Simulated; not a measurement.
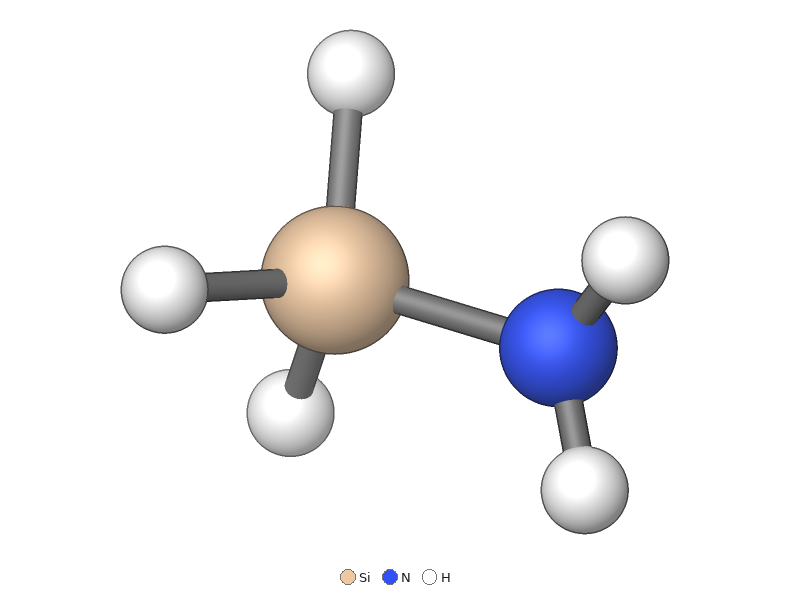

Rendered structure (ball-and-stick style). Every bond is drawn as one stick, whatever its order.

The computed structure is the end point of a PBE0-D4/def2-TZVP optimisation. No frequency run is at hand to confirm it as a minimum.

### Which formula does it have?

H5NSi, 7 atoms: 5 hydrogen, 1 nitrogen and 1 silicon.

### How many atoms are distinct by symmetry?

5: 1 Si, 1 N, 2 H, 1 H, 2 H.

Run time: the PBE0-D4/def2-TZVP relaxation behind this (7 atoms in its input) needed 3.2 s on 4 threads of Arm Neoverse V1. The host was shared, so the time is rough. The program was a development build.
